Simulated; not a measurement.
**Molecular dynamics of ZrN2H5ClF2 (part 1 of 3)**

The run: molecular dynamics of ZrN2H5ClF2. Method and program: RKS PBE0-D4/def2-SVP.

It belongs to a series of runs on one base structure; here: dynamics from the highest image of the converged band.

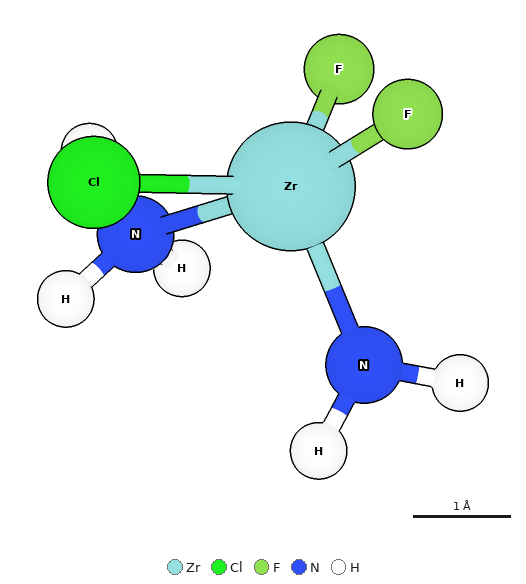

Figure 1. The starting structure (ball-and-stick view, seen at a tilt). Sticks mark near contacts. Bond lengths as drawn: Cl–Zr 2.40 Å, F–Zr 1.91 to 1.93 Å, H–N 1.02 Å and N–Zr 2.02 to 2.44 Å.

### Key numbers

- outcome: finished
- mean temperature over the second half: 73 K
- trajectory: 200 steps, 100 fs
- ensemble: nve
- temperature in the input: 100.0 K
- time step: 0.5 fs
- potential energy (last step): −22283.8642 eV
- mean-field energy (last step): −22283.6357 eV
- largest force (length of the vector) (last step): 0.808 eV/Å
- hardware: 4 threads of Arm Neoverse V1, 24 GiB of memory available, shared host
- wall time: 9.3 min (CPU time 35 min)
- peak memory: 0.32 GiB

### Notes

So short a trajectory is not equilibrated.

### Input file
```yaml
crystal:
  periodic: [false, false, false]
  atoms:
    - { symbol: Zr, position_ang: [-0.190916, -0.08902, 0.144573] }
    - { symbol: Cl, position_ang: [0.439323, -0.433058, 2.439473] }
    - { symbol: F, position_ang: [1.533506, 0.152183, -0.651402] }
    - { symbol: F, position_ang: [-0.929608, 1.520433, -0.611634] }
    - { symbol: "N", position_ang: [-0.867775, -1.752196, -0.784173] }
    - { symbol: H, position_ang: [-1.159023, -2.626916, -0.352212] }
    - { symbol: H, position_ang: [-0.767813, -1.914782, -1.785075] }
    - { symbol: "N", position_ang: [-2.374649, 0.08371, 1.220178] }
    - { symbol: H, position_ang: [-3.118072, 0.020444, 0.524196] }
    - { symbol: H, position_ang: [-2.470835, 0.996121, 1.667693] }
    - { symbol: H, position_ang: [-2.555737, -0.616918, 1.938586] }
basis:
  gaussian: { orbitals: def2-SVP }
hamiltonian:
  xc: pbe0
  dispersion: d4
md:
  timestep: 0.5
  n_steps: 200
  ensemble: nve
  temperature: 100.0
  initial_velocities: maxwell_boltzmann
  seed: 10614
```

Launch command:
```bash
dft run input.yaml --threads 4 --pin off --max-ram 5120MiB --backend cpu --events-out ev --progress --plain --runs-dir out
```

### What the program printed
```
Engine: dft, aarch64-unknown-linux-gnu
Functional definition: PBE0
  parameter a = 0.25
  parameter kappa = 0.804
  parameter beta = 0.06672455060314922
  exchange = (1 - a)*pbe_x(kappa = kappa, mu = beta*pi^2/3) + a*exact_x
  correlation = pbe_c(beta = beta)
1395 factors; integrals over basis functions are off by at most 4.5e-4 eV
mean field evaluation 1: about -22270.9487 eV, gradient 8.2e1 eV
mean field evaluation 2: about -22234.2346 eV, gradient 1.6e2 eV
mean field evaluation 4: about -22283.4616 eV, gradient 7.7e0 eV
mean field evaluation 8: about -22283.6390 eV, gradient 3.6e-1 eV
mean field evaluation 16: about -22283.6393 eV, gradient 1.9e-4 eV
mean field -22283.63929288 eV, -818.9086396202 hartree, gradient 2.0e-5 eV, S^2 0.000000; 0 other end points of the search recorded, 0 dependent functions left out
the calculation of the forces begins
reference -22283.63936076 eV, -818.9086421147 hartree; 33, 33 occupied and 97, 97 virtual orbitals, 1395 factors
md step     0: t =     0.00 fs  T =   100.0 K  F+E_penalty+E_count = -22283.86635355 eV  E_kin = 0.116334 eV  conserved = -22283.75001956 eV  (30 SCF iters)
these checks for a lower state are left out or cut short: starts, cluster_reference, orbital_swaps, neighbouring_geometries, increment
1395 factors; integrals over basis functions are off by at most 4.3e-4 eV
mean field -22283.63529980 eV, -818.9084928773 hartree, gradient 2.1e-5 eV, S^2 0.000000; 0 other end points of the search recorded, 0 dependent functions left out
the calculation of the forces begins
reference -22283.63536769 eV, -818.9084953721 hartree; 33, 33 occupied and 97, 97 virtual orbitals, 1395 factors
md step     1: t =     0.50 fs  T =    96.8 K  F+E_penalty+E_count = -22283.86249071 eV  E_kin = 0.112569 eV  conserved = -22283.74992148 eV  (26 SCF iters, 3 dispersion substeps)
[... from here on the SCF iterations and repeated set-up lines of each step are left out, up to the last step ...]
md step     2: t =     1.00 fs  T =    88.5 K  F+E_penalty+E_count = -22283.85258491 eV  E_kin = 0.102924 eV  conserved = -22283.74966060 eV  (27 SCF iters, 3 dispersion substeps)
md step     3: t =     1.50 fs  T =    78.5 K  F+E_penalty+E_count = -22283.84068389 eV  E_kin = 0.091332 eV  conserved = -22283.74935224 eV  (27 SCF iters, 3 dispersion substeps)
md step     4: t =     2.00 fs  T =    70.8 K  F+E_penalty+E_count = -22283.83155572 eV  E_kin = 0.082415 eV  conserved = -22283.74914058 eV  (26 SCF iters, 3 dispersion substeps)
md step     5: t =     2.50 fs  T =    68.2 K  F+E_penalty+E_count = -22283.82847193 eV  E_kin = 0.079348 eV  conserved = -22283.74912433 eV  (26 SCF iters, 3 dispersion substeps)
md step     6: t =     3.00 fs  T =    70.8 K  F+E_penalty+E_count = -22283.83169540 eV  E_kin = 0.082393 eV  conserved = -22283.74930260 eV  (26 SCF iters, 3 dispersion substeps)
md step     7: t =     3.50 fs  T =    76.4 K  F+E_penalty+E_count = -22283.83848627 eV  E_kin = 0.088908 eV  conserved = -22283.74957827 eV  (26 SCF iters, 3 dispersion substeps)
md step     8: t =     4.00 fs  T =    81.5 K  F+E_penalty+E_count = -22283.84457982 eV  E_kin = 0.094765 eV  conserved = -22283.74981475 eV  (27 SCF iters, 3 dispersion substeps)
md step     9: t =     4.50 fs  T =    82.9 K  F+E_penalty+E_count = -22283.84628889 eV  E_kin = 0.096383 eV  conserved = -22283.74990556 eV  (27 SCF iters, 3 dispersion substeps)
md step    10: t =     5.00 fs  T =    79.4 K  F+E_penalty+E_count = -22283.84217123 eV  E_kin = 0.092355 eV  conserved = -22283.74981669 eV  (27 SCF iters, 3 dispersion substeps)
md step    11: t =     5.50 fs  T =    72.2 K  F+E_penalty+E_count = -22283.83358213 eV  E_kin = 0.083990 eV  conserved = -22283.74959167 eV  (27 SCF iters, 3 dispersion substeps)
md step    12: t =     6.00 fs  T =    64.2 K  F+E_penalty+E_count = -22283.82400945 eV  E_kin = 0.074681 eV  conserved = -22283.74932819 eV  (27 SCF iters, 3 dispersion substeps)
md step    13: t =     6.50 fs  T =    58.8 K  F+E_penalty+E_count = -22283.81754939 eV  E_kin = 0.068411 eV  conserved = -22283.74913871 eV  (26 SCF iters, 3 dispersion substeps)
md step    14: t =     7.00 fs  T =    58.5 K  F+E_penalty+E_count = -22283.81714603 eV  E_kin = 0.068039 eV  conserved = -22283.74910689 eV  (26 SCF iters, 3 dispersion substeps)
md step    15: t =     7.50 fs  T =    63.6 K  F+E_penalty+E_count = -22283.82328819 eV  E_kin = 0.074036 eV  conserved = -22283.74925218 eV  (26 SCF iters, 3 dispersion substeps)
md step    16: t =     8.00 fs  T =    72.4 K  F+E_penalty+E_count = -22283.83370948 eV  E_kin = 0.084190 eV  conserved = -22283.74951992 eV  (27 SCF iters, 3 dispersion substeps)
md step    17: t =     8.50 fs  T =    81.2 K  F+E_penalty+E_count = -22283.84425000 eV  E_kin = 0.094449 eV  conserved = -22283.74980123 eV  (27 SCF iters, 3 dispersion substeps)
md step    18: t =     9.00 fs  T =    86.5 K  F+E_penalty+E_count = -22283.85056030 eV  E_kin = 0.100584 eV  conserved = -22283.74997669 eV  (26 SCF iters, 3 dispersion substeps)
md step    19: t =     9.50 fs  T =    86.0 K  F+E_penalty+E_count = -22283.84995906 eV  E_kin = 0.099992 eV  conserved = -22283.74996688 eV  (27 SCF iters, 3 dispersion substeps)
md step    20: t =    10.00 fs  T =    79.8 K  F+E_penalty+E_count = -22283.84265286 eV  E_kin = 0.092882 eV  conserved = -22283.74977111 eV  (26 SCF iters, 3 dispersion substeps)
md step    21: t =    10.50 fs  T =    70.7 K  F+E_penalty+E_count = -22283.83172448 eV  E_kin = 0.082249 eV  conserved = -22283.74947541 eV  (27 SCF iters, 3 dispersion substeps)
md step    22: t =    11.00 fs  T =    62.4 K  F+E_penalty+E_count = -22283.82178150 eV  E_kin = 0.072563 eV  conserved = -22283.74921874 eV  (31 SCF iters, 3 dispersion substeps)
md step    23: t =    11.50 fs  T =    58.2 K  F+E_penalty+E_count = -22283.81680769 eV  E_kin = 0.067683 eV  conserved = -22283.74912449 eV  (26 SCF iters, 3 dispersion substeps)
md step    24: t =    12.00 fs  T =    59.3 K  F+E_penalty+E_count = -22283.81826899 eV  E_kin = 0.069035 eV  conserved = -22283.74923376 eV  (26 SCF iters, 3 dispersion substeps)
md step    25: t =    12.50 fs  T =    64.5 K  F+E_penalty+E_count = -22283.82448046 eV  E_kin = 0.074996 eV  conserved = -22283.74948445 eV  (27 SCF iters, 3 dispersion substeps)
md step    26: t =    13.00 fs  T =    70.3 K  F+E_penalty+E_count = -22283.83155051 eV  E_kin = 0.081801 eV  conserved = -22283.74974954 eV  (27 SCF iters, 3 dispersion substeps)
md step    27: t =    13.50 fs  T =    73.4 K  F+E_penalty+E_count = -22283.83533212 eV  E_kin = 0.085426 eV  conserved = -22283.74990563 eV  (26 SCF iters, 3 dispersion substeps)
md step    28: t =    14.00 fs  T =    71.7 K  F+E_penalty+E_count = -22283.83334613 eV  E_kin = 0.083458 eV  conserved = -22283.74988775 eV  (27 SCF iters, 3 dispersion substeps)
md step    29: t =    14.50 fs  T =    65.4 K  F+E_penalty+E_count = -22283.82581821 eV  E_kin = 0.076110 eV  conserved = -22283.74970855 eV  (27 SCF iters, 3 dispersion substeps)
md step    30: t =    15.00 fs  T =    56.8 K  F+E_penalty+E_count = -22283.81550470 eV  E_kin = 0.066060 eV  conserved = -22283.74944505 eV  (27 SCF iters, 3 dispersion substeps)
md step    31: t =    15.50 fs  T =    49.2 K  F+E_penalty+E_count = -22283.80649657 eV  E_kin = 0.057291 eV  conserved = -22283.74920567 eV  (27 SCF iters, 3 dispersion substeps)
md step    32: t =    16.00 fs  T =    45.9 K  F+E_penalty+E_count = -22283.80251932 eV  E_kin = 0.053430 eV  conserved = -22283.74908896 eV  (26 SCF iters, 3 dispersion substeps)
md step    33: t =    16.50 fs  T =    48.3 K  F+E_penalty+E_count = -22283.80538728 eV  E_kin = 0.056242 eV  conserved = -22283.74914511 eV  (26 SCF iters, 3 dispersion substeps)
md step    34: t =    17.00 fs  T =    55.8 K  F+E_penalty+E_count = -22283.81422009 eV  E_kin = 0.064866 eV  conserved = -22283.74935421 eV  (26 SCF iters, 3 dispersion substeps)
md step    35: t =    17.50 fs  T =    65.4 K  F+E_penalty+E_count = -22283.82575722 eV  E_kin = 0.076125 eV  conserved = -22283.74963215 eV  (27 SCF iters, 3 dispersion substeps)
md step    36: t =    18.00 fs  T =    73.8 K  F+E_penalty+E_count = -22283.83567404 eV  E_kin = 0.085810 eV  conserved = -22283.74986359 eV  (27 SCF iters, 3 dispersion substeps)
md step    37: t =    18.50 fs  T =    77.7 K  F+E_penalty+E_count = -22283.84038170 eV  E_kin = 0.090432 eV  conserved = -22283.74994927 eV  (26 SCF iters, 3 dispersion substeps)
md step    38: t =    19.00 fs  T =    76.3 K  F+E_penalty+E_count = -22283.83856639 eV  E_kin = 0.088716 eV  conserved = -22283.74985018 eV  (27 SCF iters, 3 dispersion substeps)
md step    39: t =    19.50 fs  T =    70.6 K  F+E_penalty+E_count = -22283.83177921 eV  E_kin = 0.082168 eV  conserved = -22283.74961100 eV  (27 SCF iters, 3 dispersion substeps)
md step    40: t =    20.00 fs  T =    63.9 K  F+E_penalty+E_count = -22283.82373221 eV  E_kin = 0.074387 eV  conserved = -22283.74934523 eV  (27 SCF iters, 3 dispersion substeps)
md step    41: t =    20.50 fs  T =    59.6 K  F+E_penalty+E_count = -22283.81853753 eV  E_kin = 0.069354 eV  conserved = -22283.74918312 eV  (27 SCF iters, 3 dispersion substeps)
md step    42: t =    21.00 fs  T =    59.7 K  F+E_penalty+E_count = -22283.81870614 eV  E_kin = 0.069503 eV  conserved = -22283.74920319 eV  (26 SCF iters, 3 dispersion substeps)
md step    43: t =    21.50 fs  T =    64.1 K  F+E_penalty+E_count = -22283.82394171 eV  E_kin = 0.074551 eV  conserved = -22283.74939027 eV  (26 SCF iters, 3 dispersion substeps)
md step    44: t =    22.00 fs  T =    70.2 K  F+E_penalty+E_count = -22283.83136382 eV  E_kin = 0.081716 eV  conserved = -22283.74964734 eV  (26 SCF iters, 3 dispersion substeps)
md step    45: t =    22.50 fs  T =    74.9 K  F+E_penalty+E_count = -22283.83698905 eV  E_kin = 0.087139 eV  conserved = -22283.74985045 eV  (26 SCF iters, 3 dispersion substeps)
md step    46: t =    23.00 fs  T =    75.4 K  F+E_penalty+E_count = -22283.83764521 eV  E_kin = 0.087736 eV  conserved = -22283.74990920 eV  (31 SCF iters, 3 dispersion substeps)
md step    47: t =    23.50 fs  T =    71.0 K  F+E_penalty+E_count = -22283.83239027 eV  E_kin = 0.082589 eV  conserved = -22283.74980120 eV  (27 SCF iters, 3 dispersion substeps)
md step    48: t =    24.00 fs  T =    63.0 K  F+E_penalty+E_count = -22283.82288199 eV  E_kin = 0.073308 eV  conserved = -22283.74957356 eV  (26 SCF iters, 3 dispersion substeps)
md step    49: t =    24.50 fs  T =    54.4 K  F+E_penalty+E_count = -22283.81265455 eV  E_kin = 0.063335 eV  conserved = -22283.74931985 eV  (27 SCF iters, 3 dispersion substeps)
md step    50: t =    25.00 fs  T =    48.6 K  F+E_penalty+E_count = -22283.80565635 eV  E_kin = 0.056513 eV  conserved = -22283.74914357 eV  (27 SCF iters, 3 dispersion substeps)
md step    51: t =    25.50 fs  T =    47.7 K  F+E_penalty+E_count = -22283.80462873 eV  E_kin = 0.055510 eV  conserved = -22283.74911859 eV  (26 SCF iters, 3 dispersion substeps)
md step    52: t =    26.00 fs  T =    52.2 K  F+E_penalty+E_count = -22283.80995535 eV  E_kin = 0.060697 eV  conserved = -22283.74925846 eV  (26 SCF iters, 3 dispersion substeps)
md step    53: t =    26.50 fs  T =    60.1 K  F+E_penalty+E_count = -22283.81945938 eV  E_kin = 0.069951 eV  conserved = -22283.74950824 eV  (27 SCF iters, 3 dispersion substeps)
md step    54: t =    27.00 fs  T =    68.3 K  F+E_penalty+E_count = -22283.82926991 eV  E_kin = 0.079505 eV  conserved = -22283.74976442 eV  (27 SCF iters, 3 dispersion substeps)
md step    55: t =    27.50 fs  T =    73.5 K  F+E_penalty+E_count = -22283.83543995 eV  E_kin = 0.085523 eV  conserved = -22283.74991675 eV  (28 SCF iters, 3 dispersion substeps)
md step    56: t =    28.00 fs  T =    73.7 K  F+E_penalty+E_count = -22283.83565864 eV  E_kin = 0.085762 eV  conserved = -22283.74989615 eV  (28 SCF iters, 3 dispersion substeps)
md step    57: t =    28.50 fs  T =    69.3 K  F+E_penalty+E_count = -22283.83030640 eV  E_kin = 0.080596 eV  conserved = -22283.74971026 eV  (27 SCF iters, 3 dispersion substeps)
md step    58: t =    29.00 fs  T =    62.6 K  F+E_penalty+E_count = -22283.82231238 eV  E_kin = 0.072865 eV  conserved = -22283.74944691 eV  (27 SCF iters, 3 dispersion substeps)
md step    59: t =    29.50 fs  T =    57.2 K  F+E_penalty+E_count = -22283.81578030 eV  E_kin = 0.066544 eV  conserved = -22283.74923587 eV  (27 SCF iters, 3 dispersion substeps)
md step    60: t =    30.00 fs  T =    55.7 K  F+E_penalty+E_count = -22283.81398536 eV  E_kin = 0.064803 eV  conserved = -22283.74918247 eV  (27 SCF iters, 3 dispersion substeps)
md step    61: t =    30.50 fs  T =    58.8 K  F+E_penalty+E_count = -22283.81775655 eV  E_kin = 0.068446 eV  conserved = -22283.74931092 eV  (27 SCF iters, 3 dispersion substeps)
md step    62: t =    31.00 fs  T =    64.9 K  F+E_penalty+E_count = -22283.82509921 eV  E_kin = 0.075545 eV  conserved = -22283.74955424 eV  (27 SCF iters, 3 dispersion substeps)
md step    63: t =    31.50 fs  T =    70.8 K  F+E_penalty+E_count = -22283.83221705 eV  E_kin = 0.082423 eV  conserved = -22283.74979442 eV  (27 SCF iters, 3 dispersion substeps)
md step    64: t =    32.00 fs  T =    73.4 K  F+E_penalty+E_count = -22283.83533315 eV  E_kin = 0.085410 eV  conserved = -22283.74992321 eV  (27 SCF iters, 3 dispersion substeps)
md step    65: t =    32.50 fs  T =    70.9 K  F+E_penalty+E_count = -22283.83238262 eV  E_kin = 0.082494 eV  conserved = -22283.74988822 eV  (27 SCF iters, 3 dispersion substeps)
md step    66: t =    33.00 fs  T =    63.7 K  F+E_penalty+E_count = -22283.82385276 eV  E_kin = 0.074145 eV  conserved = -22283.74970745 eV  (27 SCF iters, 3 dispersion substeps)
md step    67: t =    33.50 fs  T =    54.2 K  F+E_penalty+E_count = -22283.81252100 eV  E_kin = 0.063065 eV  conserved = -22283.74945596 eV  (27 SCF iters, 3 dispersion substeps)
md step    68: t =    34.00 fs  T =    45.6 K  F+E_penalty+E_count = -22283.80228752 eV  E_kin = 0.053053 eV  conserved = -22283.74923468 eV  (27 SCF iters, 3 dispersion substeps)
md step    69: t =    34.50 fs  T =    40.8 K  F+E_penalty+E_count = -22283.79659408 eV  E_kin = 0.047462 eV  conserved = -22283.74913181 eV  (26 SCF iters, 3 dispersion substeps)
md step    70: t =    35.00 fs  T =    41.1 K  F+E_penalty+E_count = -22283.79704295 eV  E_kin = 0.047855 eV  conserved = -22283.74918794 eV  (30 SCF iters, 3 dispersion substeps)
md step    71: t =    35.50 fs  T =    45.9 K  F+E_penalty+E_count = -22283.80276395 eV  E_kin = 0.053386 eV  conserved = -22283.74937836 eV  (27 SCF iters, 3 dispersion substeps)
md step    72: t =    36.00 fs  T =    52.6 K  F+E_penalty+E_count = -22283.81080636 eV  E_kin = 0.061186 eV  conserved = -22283.74962064 eV  (27 SCF iters, 3 dispersion substeps)
md step    73: t =    36.50 fs  T =    58.1 K  F+E_penalty+E_count = -22283.81742609 eV  E_kin = 0.067618 eV  conserved = -22283.74980777 eV  (27 SCF iters, 3 dispersion substeps)
md step    74: t =    37.00 fs  T =    60.1 K  F+E_penalty+E_count = -22283.81974741 eV  E_kin = 0.069893 eV  conserved = -22283.74985458 eV  (28 SCF iters, 3 dispersion substeps)
md step    75: t =    37.50 fs  T =    57.9 K  F+E_penalty+E_count = -22283.81707565 eV  E_kin = 0.067337 eV  conserved = -22283.74973873 eV  (28 SCF iters, 3 dispersion substeps)
md step    76: t =    38.00 fs  T =    53.0 K  F+E_penalty+E_count = -22283.81122768 eV  E_kin = 0.061711 eV  conserved = -22283.74951636 eV  (27 SCF iters, 3 dispersion substeps)
md step    77: t =    38.50 fs  T =    48.4 K  F+E_penalty+E_count = -22283.80565277 eV  E_kin = 0.056354 eV  conserved = -22283.74929886 eV  (27 SCF iters, 3 dispersion substeps)
md step    78: t =    39.00 fs  T =    46.9 K  F+E_penalty+E_count = -22283.80371537 eV  E_kin = 0.054519 eV  conserved = -22283.74919668 eV  (27 SCF iters, 3 dispersion substeps)
md step    79: t =    39.50 fs  T =    49.6 K  F+E_penalty+E_count = -22283.80699862 eV  E_kin = 0.057737 eV  conserved = -22283.74926122 eV  (27 SCF iters, 3 dispersion substeps)
md step    80: t =    40.00 fs  T =    55.9 K  F+E_penalty+E_count = -22283.81451019 eV  E_kin = 0.065050 eV  conserved = -22283.74946017 eV  (27 SCF iters, 3 dispersion substeps)
md step    81: t =    40.50 fs  T =    63.2 K  F+E_penalty+E_count = -22283.82316955 eV  E_kin = 0.073471 eV  conserved = -22283.74969895 eV  (27 SCF iters, 3 dispersion substeps)
md step    82: t =    41.00 fs  T =    68.2 K  F+E_penalty+E_count = -22283.82926072 eV  E_kin = 0.079390 eV  conserved = -22283.74987059 eV  (27 SCF iters, 3 dispersion substeps)
```
